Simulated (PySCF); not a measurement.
Run report: Ge₂H₄O, EPR calculation

System: Ge₂H₄O, multiplicity 3.
Method: UKS B3LYP, IGLO-III on O, def2-TZVP-core on Ge, pcH-1 on H, non-relativistic, mean-field spin-orbit, GIAO (PySCF 2.14.0).

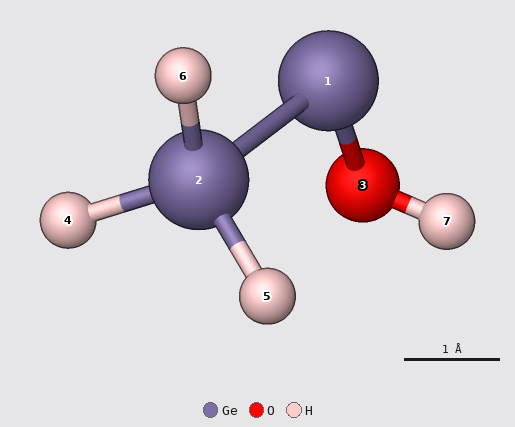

The input geometry (ball-and-stick view, seen at a tilt; atoms are numbered from 1 in the order of the input). Sticks mark near contacts.

Input
```
{"job": {"kind": "epr"}, "charge": 0, "multiplicity": 3}
Ge     1.053977    -0.064245    -1.030078
Ge    -1.203310     0.032333    -0.028433
O      2.352342    -0.481703     0.144153
H     -1.601192    -1.341764     0.545160
H     -1.260495     1.095847     1.087578
H     -2.135208     0.421710    -1.187905
H      2.824486     0.303796     0.446669
```

The first line tells a small driver script what to run in PySCF; the rest is the geometry in Å.

Launch command:
```bash
OMP_NUM_THREADS=1 python <driver script> task.json out
```

Log
```
UKS, coarse grid
  cycle   1  E = -4231.51286693  |g| = 1.94e+00
  cycle   2  E = -4229.99583230  |g| = 2.16e+00
  cycle   3  E = -4231.22411791  |g| = 1.18e+00
  cycle   4  E = -4231.74009240  |g| = 2.14e-01
  cycle   5  E = -4231.74897143  |g| = 1.09e-01
  cycle   6  E = -4231.75150724  |g| = 2.24e-02
  cycle   7  E = -4231.75171688  |g| = 5.02e-03
  cycle   8  E = -4231.75172731  |g| = 1.61e-03
  cycle   9  E = -4231.75173115  |g| = 7.85e-04
UKS, final grid
  cycle   1  E = -4231.75171437  |g| = 7.37e-04
  cycle   2  E = -4231.75171433  |g| = 9.94e-04
  cycle   3  E = -4231.75171453  |g| = 6.98e-05
  cycle   4  E = -4231.75171453  |g| = 7.08e-05
  cycle   5  E = -4231.75171454  |g| = 2.84e-05
E = -4231.75171454 Eh   <S^2> = 2.0034 (exact 2.0000)
g shifts (ppm)      1          2          3
  rmc          -169       -169       -169
  gc             25         19        -20
  oz_so      -12591        206       3014
  total      -12734         57       2825
hyperfine (MHz)  atom isotope    a_iso     a_fc   dipolar eigenvalues
    0  73Ge    -119.65    -123.81    -29.60     -0.68     30.28
    1  73Ge     -44.81     -45.50    -15.44      7.53      7.91
    2   17O     -17.53     -16.96    -20.62      5.44     15.18
    3    1H      45.29      45.27     -2.85      0.01      2.85
    4    1H      46.30      46.27     -2.84      0.02      2.83
    5    1H      -0.39      -0.42     -2.74     -0.86      3.60
    6    1H      14.08      13.99     -7.53     -3.59     11.11
zero-field splitting (cm-1)  D = -20.3605  E = -0.6916  (spin-spin 0.1169, spin-orbit -20.4718)
```

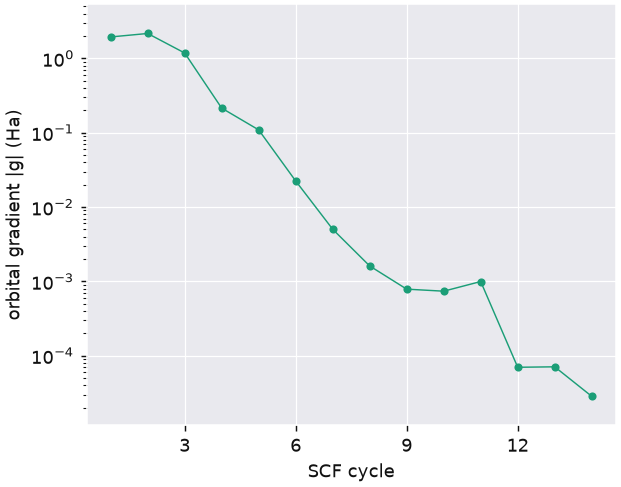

Convergence of the self-consistent field: orbital gradient |g| against the SCF cycle. All cycles printed in the log are drawn one after another.

Results in brief

```csv
quantity,value
outcome,converged
total energy,−4231.751715 hartree
⟨S²⟩,2.003
isotropic g,1.9990
hardware,"1 CPU thread, shared host"
wall time,3.1 min
peak memory,0.86 GiB
```

Hardware used: one thread of Arm Neoverse V1. The machine was shared with other jobs.
